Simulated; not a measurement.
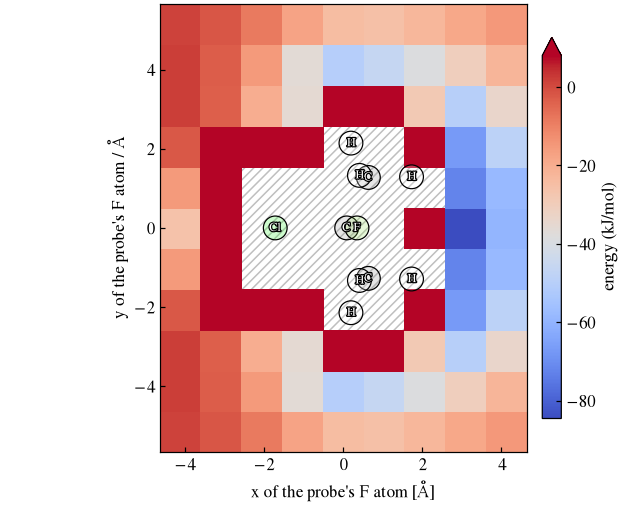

Energy landscape of C₃H₆ClF (SMILES CC(C)(F)Cl) with the probe F-. The probe is moved over the molecule's main plane. The first coordinate is: x of the probe's F atom; the second: y of the probe's F atom. Nothing is relaxed (molecule and probe rigid). Grid: 9 × 11 points. At 18 points there is no value (left out of the scan, as a rule where atoms come close). Energies are in kJ/mol, from molecule and probe far apart, each relaxed in its own basis (no counterpoise correction). Energies and slopes of some neighbouring points disagree (a jump in structure or state, or too coarse a mesh). Method: RKS PBE0-D4/def2-SVPD.

The picture shows one coloured cell a grid point, labelled circles for the molecule's atoms, projected on the plane, one colour for all values above the top of the scale, hatched blanks where no value was computed. 

Q: What does the map say about the system?

A: The lowest grid point is at x of the probe's F atom = 3.09 Å, y of the probe's F atom = 0.00 Å [nearest 2 H at 1.93 Å], −85 kJ/mol from molecule and probe far apart, each relaxed in its own basis (no counterpoise correction). The highest grid point, x of the probe's F atom = −3.09 Å, y of the probe's F atom = 0.00 Å [nearest 1 Cl at 1.38 Å], lies 650 kJ/mol above the lowest.

The values on the grid:

```tsv
y of the probe's F atom ↓, x of the probe's F atom →	−4.12	−3.09	−2.06	−1.03	0.00	1.03	2.06	3.09	4.12
5.15	1	−2	−8	−17	−24	−25	−22	−19	−15
4.12	2	−3	−15	−36	−50	−46	−39	−31	−22
3.09	2	−3	−20	−35	173	131	−28	−50	−34
2.06	−2	13	91	240	–	–	407	−67	−49
1.03	−15	222	–	–	–	–	–	−72	−58
0.00	−26	565	–	–	–	–	264	−85	−60
−1.03	−15	222	–	–	–	–	–	−72	−58
−2.06	−2	13	91	240	–	–	407	−67	−49
−3.09	2	−3	−20	−35	173	131	−28	−50	−34
−4.12	2	−3	−15	−36	−50	−46	−39	−31	−22
−5.15	1	−2	−8	−17	−24	−25	−22	−19	−15
```

The whole map (81 points run) took 7.2 min on 1 thread of AMD EPYC 9R45 96-Core Processor (Zen 5), with other jobs on the host.
